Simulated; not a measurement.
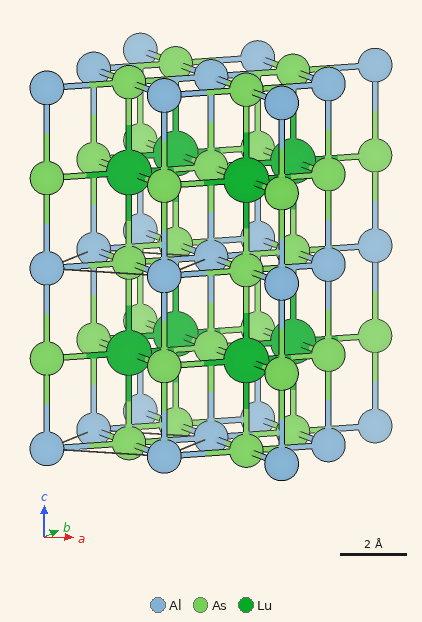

The structure as given in the input (ball-and-stick view of the cell of the calculation, repeated 2 × 2 × 2, seen slightly off an axis). An atom can appear more than once, as a periodic image. Near neighbours in the periodic cell (some may lie outside the picture): Al has 6 As at 2.75 to 2.81 Å; As has 2 Al at 2.81 Å and 4 Lu at 2.75 Å; Lu has 6 As at 2.75 to 2.81 Å; As has 4 Al at 2.75 Å and 2 Lu at 2.81 Å.

Single-point calculation of LuAlAs2

The run: single-point calculation of LuAlAs2 (P4/mmm, 4 atoms in the cell). Method and program: DFT, r2SCAN, plane waves, PAW, no spin polarisation.

The structure was built on a prototype by a generator; it need not be a known phase. The geometry comes from this level: r2SCAN. It belongs to a series of runs on one base structure; here: drawn settings.

## Input file
```yaml
crystal:
  lattice:
    - [3.8827437421, 0.0, 0.0]
    - [0.0, 3.8827437421, 0.0]
    - [0.0, 0.0, 5.6197689239]
  atoms:
    - { symbol: Al, position: [0.0, 0.0, 0.0] }
    - { symbol: As, position: [0.0, 0.0, 0.5] }
    - { symbol: Lu, position: [0.5, 0.5, 0.5] }
    - { symbol: As, position: [0.5, 0.5, 0.0] }
kpoints:
  mp_grid: { grid: [4, 4, 4] }
hamiltonian:
  xc: r2scan
scf:
  occupations: { method: fermi_dirac, width: 0.02 }
output:
  optics:
    e_range: [0.5, 15]
    de: 0.1
    sigma: 0.03
    scissors: 0
    scheme: fermi_dirac
    drude_damping: 0.2
    bands: { spectra_wanted_up_to: 15 }
  write_density: true
  write_potential: true
  elf: true
  volumetric_format: npy
```

Run as:
```bash
dft run input.yaml --threads 4 --pin off --max-ram 3686MiB --backend cpu --events-out ev --progress --plain --runs-dir out
```

## Output
```
Engine: dft, x86_64-unknown-linux-gnu
Pseudopotentials: kind: paw
Pseudopotential: Al, paw, valence charge 3, recommended cutoff 500 eV (meta_gga), Al.paw
Pseudopotential: As, paw, valence charge 15, recommended cutoff 500 eV (meta_gga), As.paw
Pseudopotential: Lu, paw, valence charge 25, recommended cutoff 500 eV (meta_gga), Lu.paw
Functional definition: r2SCAN
  parameter k0 = 0.174
  parameter k1 = 0.065
  parameter a1 = 4.9479
  exchange = r2scan_x(k0 = k0, k1 = k1, a1 = a1)
  correlation = r2scan_c
Crystal: 4 atoms, lattice volume = 84.722 Å³
Basis set: ecut = 500 eV, 2149 PW (Γ), exchange–correlation on 120×120×180 points (64 copies of the dense FFT grid, shifted against one another)
Bands: 35, of which v1, the nominal top of the filled ones, is band 29 counted from 1 (28 counted from 0)
Symmetry: 16 space group operations
Space group: P4/mmm (ITA 123), of the structure as read, at distance tolerance 4.4e-5 Å
k-points: 18 of 64
Non-local potential: Al, projectors of the file, l = 0: 2, l = 1: 2, l = 2: 1
Non-local potential: As, projectors of the file, l = 0: 2, l = 1: 2, l = 2: 3, l = 3: 1
Non-local potential: Lu, projectors of the file, l = 0: 3, l = 1: 2, l = 2: 2, l = 3: 3
PAW form: soft (Blöchl's): semilocal exchange-correlation on the pseudo side does not see the compensation charge
PAW frozen core: Al, regenerated for the run's functional (the file was generated under x = pbe(κ = 0.804, μ = 0.2195149727645171), c = pbe(β = 0.06672455060314922))
PAW frozen core: As, regenerated for the run's functional (the file was generated under x = pbe(κ = 0.804, μ = 0.2195149727645171), c = pbe(β = 0.06672455060314922))
PAW frozen core: Lu, regenerated for the run's functional (the file was generated under x = pbe(κ = 0.804, μ = 0.2195149727645171), c = pbe(β = 0.06672455060314922))
PAW one-centre angular grid: Al, 302 points (default); XC on 160 Gauss nodes
PAW one-centre angular grid: As, 590 points (default); XC on 160 Gauss nodes
PAW one-centre angular grid: Lu, 974 points (default); XC on 160 Gauss nodes
Initial density: superposition of atomic densities (neutral atoms: chi_scale 0, normalization atom), corrected by the library's trained network
Initial wavefunctions: pseudopotential atomic-orbital guess
Functional: x = r2scan, c = r2scan; τ floored in thin density (d = 2e-4 eV/Å³)
SCF iter   1: F=—  HF=-25016.492512 eV  |F-HF|=—  |Δ(HF+E_count)|=         —  Δρ=8.75e-3  dr2=9.93e-2  dr2_τ=2.72e-2  ethr=1.77e-3  ⟨swp⟩=5.9  Hψ=2713  notcnv=0
preconditioner: auto → Resta (q_TF=auto, 2.561 Å⁻¹)  ε∞=7.5  [insulator: Δε(μ)=0.059 eV  Ē_g=8.679 eV  σ=0.020 eV  W_gap=0.53  n_scr=28 (ndim 8)  ℏωp=22.1 eV  f_vac=0.000  D(μ)=3.20/eV (n_scr^D=28)  ε∞_Penn≈7.5]
SCF iter   2: F=—  HF=-25016.531816 eV  |F-HF|=—  |Δ(HF+E_count)|=   3.93e-2  Δρ=6.19e-3  dr2=4.32e-2  dr2_τ=3.08e-3  ethr=1.71e-4  ⟨swp⟩=3.9  Hψ=1708  notcnv=0  defer=23
SCF iter   3: F=—  HF=-25016.518702 eV  |F-HF|=—  |Δ(HF+E_count)|=   1.31e-2  Δρ=3.69e-3  dr2=1.86e-2  dr2_τ=2.94e-4  ethr=7.45e-5  ⟨swp⟩=3.3  Hψ=1294  notcnv=0  defer=23
SCF iter   4: F=—  HF=-25016.514969 eV  |F-HF|=—  |Δ(HF+E_count)|=   3.73e-3  Δρ=1.42e-3  dr2=3.02e-3  dr2_τ=4.76e-5  ethr=3.21e-5  ⟨swp⟩=2.3  Hψ=1107  notcnv=0  defer=23
SCF iter   5: F=—  HF=-25016.514257 eV  |F-HF|=—  |Δ(HF+E_count)|=   7.12e-4  Δρ=4.48e-4  dr2=1.30e-4  dr2_τ=5.15e-6  ethr=5.20e-6  ⟨swp⟩=2.1  Hψ=972  notcnv=0  defer=23
SCF iter   6: F=—  HF=-25016.514304 eV  |F-HF|=—  |Δ(HF+E_count)|=   4.75e-5  Δρ=1.63e-4  dr2=2.92e-5  dr2_τ=1.47e-6  ethr=2.24e-7  ⟨swp⟩=2.0  Hψ=1127  notcnv=0  defer=23
SCF iter   7: F=—  HF=-25016.514299 eV  |F-HF|=—  |Δ(HF+E_count)|=   4.56e-6  Δρ=3.56e-5  dr2=1.47e-6  dr2_τ=2.64e-8  ethr=5.03e-8  ⟨swp⟩=2.0  Hψ=1020  notcnv=0  defer=23
SCF iter   8: F=—  HF=-25016.514301 eV  |F-HF|=—  |Δ(HF+E_count)|=   1.13e-6  Δρ=1.47e-5  dr2=2.45e-7  dr2_τ=4.55e-9  ethr=2.54e-9  ⟨swp⟩=2.4  Hψ=1147  notcnv=0  defer=23
SCF iter   9: F=—  HF=-25016.514301 eV  |F-HF|=—  |Δ(HF+E_count)|=  7.71e-10  Δρ=5.64e-6  dr2=3.34e-8  dr2_τ=4.43e-10  ethr=4.22e-10  ⟨swp⟩=2.0  Hψ=1111  notcnv=0  defer=23
SCF iter  10: F=—  HF=-25016.514301 eV  |F-HF|=—  |Δ(HF+E_count)|=   2.00e-8  Δρ=1.44e-6  dr2=1.29e-9  dr2_τ=5.65e-11  ethr=5.75e-11  ⟨swp⟩=2.0  Hψ=1123  notcnv=0  defer=23
SCF iter  11: F=—  HF=-25016.514301 eV  |F-HF|=—  |Δ(HF+E_count)|=  3.93e-10  Δρ=6.35e-7  dr2=2.47e-10  dr2_τ=4.11e-11  ethr=2.22e-12  ⟨swp⟩=3.0  Hψ=1392  notcnv=0  defer=23
SCF iter  12: F=—  HF=-25016.514301 eV  |F-HF|=—  |Δ(HF+E_count)|=  1.60e-10  Δρ=2.61e-7  dr2=3.99e-11  dr2_τ=7.68e-12  ethr=1.00e-12  ⟨swp⟩=2.1  Hψ=1080  notcnv=0  defer=23
SCF iter  13: F=-25016.514301 eV  HF=-25016.514301 eV  |F-HF|=0.00e0  |Δ(HF+E_count)|=  8.00e-11  Δρ=5.53e-8  dr2=1.89e-12  dr2_τ=1.30e-13  ethr=1.00e-12  ⟨swp⟩=10.3  Hψ=2675  notcnv=0
SCF 1 converged in 13 iterations: F = -25016.514301 eV  dr2 = 1.89e-12
  greatest PAW one-centre occupation: 0.999 electrons in one spin orbital (limit 2), on the As atom at site 3 (counted from 0), in its partial waves of l = 2
```

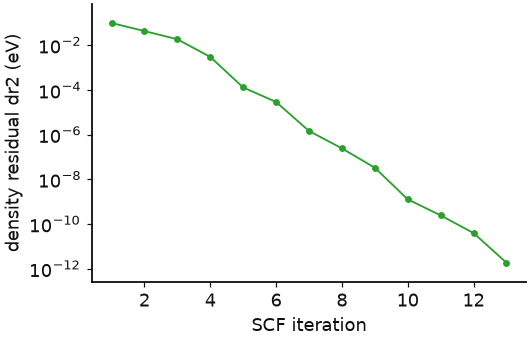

Convergence of the self-consistent field: density residual dr2 against the SCF iteration. The residual falls at every step.

```
NSCF: frozen V_eff on 18 k-points
Optics k sum: 0 of 18 k-points
Optics k sum: 1 of 18 k-points
Optics k sum: 2 of 18 k-points
Optics k sum: 3 of 18 k-points
Optics k sum: 4 of 18 k-points
Optics k sum: 5 of 18 k-points
Optics k sum: 6 of 18 k-points
Optics k sum: 7 of 18 k-points
Optics k sum: 8 of 18 k-points
Optics k sum: 9 of 18 k-points
Optics k sum: 10 of 18 k-points
Optics k sum: 11 of 18 k-points
Optics k sum: 12 of 18 k-points
Optics k sum: 13 of 18 k-points
Optics k sum: 14 of 18 k-points
Optics k sum: 15 of 18 k-points
Optics k sum: 16 of 18 k-points
Optics k sum: 17 of 18 k-points
Optics k sum: 18 of 18 k-points
Optics k sum: 0 of 18 k-points
Optics k sum: 1 of 18 k-points
Optics k sum: 2 of 18 k-points
Optics k sum: 3 of 18 k-points
Optics k sum: 4 of 18 k-points
Optics k sum: 5 of 18 k-points
Optics k sum: 6 of 18 k-points
Optics k sum: 7 of 18 k-points
Optics k sum: 8 of 18 k-points
Optics k sum: 9 of 18 k-points
Optics k sum: 10 of 18 k-points
Optics k sum: 11 of 18 k-points
Optics k sum: 12 of 18 k-points
Optics k sum: 13 of 18 k-points
Optics k sum: 14 of 18 k-points
Optics k sum: 15 of 18 k-points
Optics k sum: 16 of 18 k-points
Optics k sum: 17 of 18 k-points
Optics k sum: 18 of 18 k-points
Optics k sum: 0 of 18 k-points
Optics k sum: 1 of 18 k-points
Optics k sum: 2 of 18 k-points
Optics k sum: 3 of 18 k-points
Optics k sum: 4 of 18 k-points
Optics k sum: 5 of 18 k-points
Optics k sum: 6 of 18 k-points
Optics k sum: 7 of 18 k-points
Optics k sum: 8 of 18 k-points
Optics k sum: 9 of 18 k-points
Optics k sum: 10 of 18 k-points
Optics k sum: 11 of 18 k-points
Optics k sum: 12 of 18 k-points
Optics k sum: 13 of 18 k-points
Optics k sum: 14 of 18 k-points
Optics k sum: 15 of 18 k-points
Optics k sum: 16 of 18 k-points
Optics k sum: 17 of 18 k-points
Optics k sum: 18 of 18 k-points
Optics k sum: 0 of 18 k-points
Optics k sum: 1 of 18 k-points
Optics k sum: 2 of 18 k-points
Optics k sum: 3 of 18 k-points
Optics k sum: 4 of 18 k-points
Optics k sum: 5 of 18 k-points
Optics k sum: 6 of 18 k-points
Optics k sum: 7 of 18 k-points
Optics k sum: 8 of 18 k-points
Optics k sum: 9 of 18 k-points
Optics k sum: 10 of 18 k-points
Optics k sum: 11 of 18 k-points
Optics k sum: 12 of 18 k-points
Optics k sum: 13 of 18 k-points
Optics k sum: 14 of 18 k-points
Optics k sum: 15 of 18 k-points
Optics k sum: 16 of 18 k-points
Optics k sum: 17 of 18 k-points
Optics k sum: 18 of 18 k-points
output.optics: what the bands over the 63 summed would add to eps1, eps2 and the energy-loss function is held between a lower and an upper bound (8 Lanczos steps). eps1, eps2 and their loss function (loss_summed_bands) are given on every row as the summed bands alone make them. Along an axis, on a row where the two bounds hold the loss function to about 1 % of the greater of itself and 0.5 % of |1/eps|, its cell (loss_completed) is given, with the completed eps1 and eps2 that it is formed of (a cell that is left empty reads nan in the table and null in the record). The two bounds hold it so along every axis on all 146 rows up to 15.000 eV. The run works to bound the rows up to 15.000 eV and no higher ones: a peak of the loss function over that energy may be left empty with no warning. To have the run work for it, set output.optics.bands.spectra_wanted_up_to to a higher energy. perfect_screening_sum, loss_f_sum_n_eff and, beside carriers, perfect_screening_limit are those of loss_summed_bands: over the bounded function the two sums would run over rows that are not all bounded, and lack what the bands left out lay past the top of the energy grid. Bounded is said of the bands left out alone, which are those that the basis at basis.ecutwfc holds: it says nothing of that cutoff, of the k-point mesh, of what the sum inside its cells errs by (eps2_relative_error), of the factors of all_electron_strengths, nor of how far the SCF is converged. The bands left out are taken at the k-points, and what their mean over the points' cells stands off that by is in neither bound: the run's estimate of it, which the test of a row counts in, is 0.10 % of |eps| at the most among the values given; where the mean stood off by over 0.5 % the points' spread read 0.1 to 3 times that
SCF converged after 13 iterations
Free energy (F): -25016.514301 eV
Harris-Foulkes:  -25016.514301 eV  (|F-HF|=0.00e0)
Internal energy: -25016.510723 eV  (E = F + TS)
E sigma→0 (E₀):  -25016.512512 eV
Entropy (-TS):   -0.003578 eV (-0.894 meV/atom)
Fermi energy:    11.078288 eV
--- Per-component energies (eV) ---
  E_band       = -485.078071
  E_kinetic    = 652.194030
  E_local      = -11378.657111  (includes V_loc(G=0)·N_el)
  E_nonlocal   = -762.305075
  E_hartree    = 5336.451700
  E_xc         = -402.088107
  E_vxc        = -495.129232  (∫ρ·V_xc dr)
  E_paw        = -11551.370544  (= ΣΔE_a)
  E_vpaw       = 800.043712  (= ΣTr[D̂ρ^β])
  E_aug_tail   = 0.000000  (compensation charges beyond the density's cutoff)
  E_vtau       = 25.872256  (kinetic-family band-sum trace: ∫τ·v_τ [+ j·A + Jᵃ·Aᵃ] dr)
  E_ewald      = -6908.438216
  E_core_change = -2.297401  (= ΣΔE_core)
  E_smearing   = -0.003578  (= −TS)
  E_closure    = -0.000000  (closes the sum)
  Σ components = -25016.514301   (vs F -25016.514301, Δ=0.00e0)
--- Band table (eV; the first three rows and the last of 18) ---
  k-point 0: bands = ["-46.4445", "-24.2620", "-24.2352", "-24.2352", "-24.2211", "-24.2005", "-24.1507", "-24.1419", "-24.0805", "-24.0805", "-24.0781", "-16.5161", "-16.4989", "-16.4989", "-1.4991", "0.4470", "6.3287", "6.3287", "6.3475", "6.3983", "6.4092", "6.4092", "6.4121", "6.5183", "9.3481", "9.3481", "10.3201", "11.3619", "11.6959", "11.6959", "11.8208", "14.1741", "14.1741", "14.3716", "15.1429"]
  k-point 1: bands = ["-46.4445", "-24.2619", "-24.2352", "-24.2352", "-24.2211", "-24.2005", "-24.1507", "-24.1419", "-24.0805", "-24.0805", "-24.0793", "-16.5160", "-16.4988", "-16.4988", "-1.2423", "0.1330", "6.3247", "6.3290", "6.3290", "6.3979", "6.4120", "6.4138", "6.4138", "6.7749", "9.3972", "9.3972", "9.6631", "11.2512", "11.2512", "11.4361", "11.7124", "14.3884", "15.0283", "15.0283", "15.6928"]
  k-point 2: bands = ["-46.4444", "-24.2619", "-24.2352", "-24.2352", "-24.2211", "-24.2005", "-24.1507", "-24.1419", "-24.0805", "-24.0805", "-24.0804", "-16.5160", "-16.4986", "-16.4986", "-0.6207", "-0.5479", "6.3126", "6.3293", "6.3293", "6.3975", "6.4119", "6.4185", "6.4185", "7.7860", "7.8506", "9.4580", "9.4580", "10.9119", "10.9119", "11.5171", "13.2464", "14.4054", "14.7961", "15.3252", "15.9175"]
  k-point 17: bands = ["-46.4401", "-24.2611", "-24.2358", "-24.2358", "-24.2204", "-24.1964", "-24.1522", "-24.1384", "-24.0810", "-24.0810", "-24.0791", "-16.5848", "-16.5848", "-16.4988", "0.3052", "1.2231", "6.1353", "6.3749", "6.3749", "6.4001", "6.4001", "6.4182", "6.4372", "6.6841", "6.6841", "6.7404", "8.5153", "8.5153", "8.5159", "13.3775", "14.3837", "14.3837", "14.6873", "15.2730", "17.0121"]
```

## File v_z.tsv
```
# z_ang	v_es[eV]	v_tot[eV]
# format = dft-planar-average/11
# xc	r2scan
# density_cutoff_ev	2000
# datasets	Al=:simpson_from_first_knot:soft:shift=0	As=:simpson_from_first_knot:soft:shift=0	Lu=:simpson_from_first_knot:soft:shift=0
# lattice	3.882743742	0.000000000	0.000000000
# lattice	0.000000000	3.882743742	0.000000000
# lattice	0.000000000	0.000000000	5.619768924
# sites	4
# site	13	0.000000000	0.000000000	0.000000000
# site	33	0.000000000	0.000000000	2.809884462
# site	71	1.941371871	1.941371871	2.809884462
# site	33	1.941371871	1.941371871	0.000000000
0.000000	6.190851e0	-6.049096e0
0.124884	6.122883e0	-6.048274e0
0.249768	5.983143e0	-5.959703e0
0.374651	5.955094e0	-5.612474e0
0.499535	6.303256e0	-4.748986e0
0.624419	7.236761e0	-3.293615e0
0.749303	8.724757e0	-1.272704e0
0.874186	1.040659e1	9.224405e-1
0.999070	1.179299e1	2.729544e0
1.123954	1.263483e1	4.048236e0
1.248838	1.302215e1	4.794345e0
1.373721	1.305749e1	5.063145e0
1.498605	1.275713e1	4.868290e0
1.623489	1.212074e1	4.054549e0
1.748373	1.109769e1	2.621055e0
1.873256	9.501395e0	3.750028e-1
1.998140	7.286566e0	-2.724609e0
2.123024	4.789440e0	-6.282831e0
2.247908	2.449191e0	-9.735993e0
2.372791	5.327803e-1	-1.275713e1
2.497675	-8.811614e-1	-1.510924e1
2.622559	-1.799079e0	-1.662388e1
2.747443	-2.247958e0	-1.738580e1
2.872326	-2.247958e0	-1.738580e1
2.997210	-1.799079e0	-1.662388e1
3.122094	-8.811614e-1	-1.510924e1
3.246978	5.327803e-1	-1.275713e1
3.371861	2.449191e0	-9.735993e0
3.496745	4.789440e0	-6.282831e0
3.621629	7.286566e0	-2.724609e0
3.746513	9.501395e0	3.750028e-1
3.871396	1.109769e1	2.621055e0
3.996280	1.212074e1	4.054549e0
4.121164	1.275713e1	4.868290e0
4.246048	1.305749e1	5.063145e0
4.370931	1.302215e1	4.794345e0
4.495815	1.263483e1	4.048236e0
4.620699	1.179299e1	2.729544e0
4.745583	1.040659e1	9.224405e-1
4.870466	8.724757e0	-1.272704e0
4.995350	7.236761e0	-3.293615e0
5.120234	6.303256e0	-4.748986e0
5.245118	5.955094e0	-5.612474e0
5.370001	5.983143e0	-5.959703e0
5.494885	6.122883e0	-6.048274e0
```

## File optics_head.txt
```
# E[eV]	eps2_interband_xx	eps2_interband_yy	eps2_interband_zz	eps2_interband_xy	eps2_interband_xz	eps2_interband_yz	eps1_interband_xx	eps1_interband_yy	eps1_interband_zz	eps1_interband_xy	eps1_interband_xz	eps1_interband_yz	eps2_xx	eps2_yy	eps2_zz	eps2_xy	eps2_xz	eps2_yz	eps1_xx	eps1_yy	eps1_zz	eps1
# format = dft-optics/6
# intraband_term = drude
# n_periodic_directions = 3
# eps1_interband_at_0(xx yy zz xy xz yz) = 53.893750 53.893750 23.193064 0.000000 0.000000 0.000000
# eps1_interband_at_0_completed(xx yy zz) = 53.946380 53.946380 23.246021
# k_sum = mesh_cells
# eps2_relative_error = 0.0078
# drude_weight_relative_error = 0.0500
# eps1_interband_at_0_relative_error = 0.0500
# f_sum_interband_n_eff(xx yy zz) = 25.325992 25.325992 25.252861
# f_sum_interband_n_eff_momentum_only(xx yy zz) = 21.139872 21.139872 21.098716
# fermi_ev = 10.946515
# fermi_mp_grid = 4 4 4
# fermi_mp_shift = 0 0 0
# occupation_method = fermi_dirac
# smearing_width_ev = 2e-2
# drude_damping_ev = 2e-1
# drude_plasma_energy_squared_ev2(xx yy zz xy xz yz) = 11.001644 11.001644 11.545355 0.000000 0.000000 0.000000
# drude_plasma_energy_ev(xx yy zz) = 3.316873 3.316873 3.397846
# f_sum_intraband_n_eff(xx yy zz) = 0.675988 0.675988 0.709396
# unresolved_interband_energy_squared_ev2(xx yy zz xy xz yz) = 0.000000 0.000000 0.000000 0.000000 0.000000 0.000000
# f_sum_unresolved_interband_n_eff(xx yy zz) = 0.000000 0.000000 0.000000
# f_sum_n_eff(xx yy zz) = 26.001980 26.001980 25.962257 of n_electrons = 58.000000
# loss_f_sum_n_eff(xx yy zz) = 25.996664 25.996664 25.959351
# perfect_screening_sum(xx yy zz) = 0.999999 0.999999 0.999999
# perfect_screening_sum_on_rows(xx yy zz) = 1.000053 1.000053 1.000228
# perfect_screening_limit(xx yy zz) = 1.000000 1.000000 1.000000
# the maxima of the summed bands' own loss function (the loss_summed_bands columns) are measured between the rows too: peak_sampling_summed_bands says what part of their heights the rows count for, and missed_extrema_summed_bands lists those of which they count for under four fifths, the half width
# peak_sampling_summed_bands_xx(least_part_sampled least_sampled_at_ev n_extrema n_missed) = 9.588510e-1 0.5296767692445948 18 0
# peak_sampling_summed_bands_yy(least_part_sampled least_sampled_at_ev n_extrema n_missed) = 9.588510e-1 0.529676769244595 18 0
# peak_sampling_summed_bands_zz(least_part_sampled least_sampled_at_ev n_extrema n_missed) = 9.792534e-1 0.687575326214841 17 0
# peak_sampling_completed and missed_extrema_completed say the same of the loss function that is bounded in the bands left out (the loss_completed columns), of its maxima between two points that are bounded alone
# peak_sampling_completed_xx(least_part_sampled least_sampled_at_ev n_extrema n_missed) = 9.596866e-1 0.5291973779331116 17 0
# peak_sampling_completed_yy(least_part_sampled least_sampled_at_ev n_extrema n_missed) = 9.596866e-1 0.5291973779331107 17 0
# peak_sampling_completed_zz(least_part_sampled least_sampled_at_ev n_extrema n_missed) = 9.772876e-1 0.6869860801155031 18 0
# n_bands = 63
# n_bands_set_by = photon_energy
# the loss_summed_bands columns' heights are not shown to be converged in n_bands (drawn for output.optics.bands)
# valid_up_to_ev = 23.438793
# evaluated_top_ev = 85.400000
# all_electron_strengths = true
# band_completion = completed
# the eps1, eps2 and loss_summed_bands columns, and eps_inf_summed_bands or eps1_interband_at_0, are the summed bands' own on every row. eps_inf is eps_inf_completed where that is given along all three axes. loss_summed_bands is the loss function of that eps1 and eps2 (beside carriers the total's).
# response = whole
# tolerance = 0.01
# method = lanczos_chains
# lanczos_steps = 8
# chains_run = together
# ended_by = wanted_rows_settled
# boundable_up_to_ev = 23.528793
# wanted_up_to_ev = 15.000000
# the run works to bound the rows up to wanted_up_to_ev and no higher ones, so that a peak of the completed columns over that energy may read nan with no warning: a higher spectra_wanted_up_to under output.optics.bands (a deck at auto types it in the place of auto) has the run work for it too
# change_inside_cells = 0.0010 (estimated)
# the bands left out are taken at the k-points, and what their mean over the points' cells stands off that by is in neither bound: this much, as a part of |eps| at the most among the values given, which the test of a row counts in (under method = linear_solves it holds an estimate of how far a sum a
# bound_at_0(xx yy zz) = bounded bounded bounded
# rows_by_bound_xx(bounded bounds_too_wide limited_by_band_error limited_by_mesh_spread above_boundable_range not_finite) = 146 0 0 0 0 0
# rows_by_bound_yy(bounded bounds_too_wide limited_by_band_error limited_by_mesh_spread above_boundable_range not_finite) = 146 0 0 0 0 0
# rows_by_bound_zz(bounded bounds_too_wide limited_by_band_error limited_by_mesh_spread above_boundable_range not_finite) = 146 0 0 0 0 0
# bounded_ranges_ev_xx = 0.500000-15.000000
# bounded_ranges_ev_yy = 0.500000-15.000000
# bounded_ranges_ev_zz = 0.500000-15.000000
```

## Summary

```tsv
quantity	value
outcome	converged
space group (tolerance 0.01 Å)	P4/mmm (123)
electrons treated	58
free energy	−25016.5143 eV
Fermi energy	11.078 eV
band gap	none (metallic)
hardware	4 threads of Intel Xeon @ 2.50GHz (Skylake/Cascade Lake), 16 GiB of memory available, shared host
wall time	46 s (CPU time 2.7 min)
peak memory	1.1 GiB
```

## Notes

Settings chosen away from the usual ones: drawn settings. Warnings of the run: the optical spectrum is taken on partly filled bands.
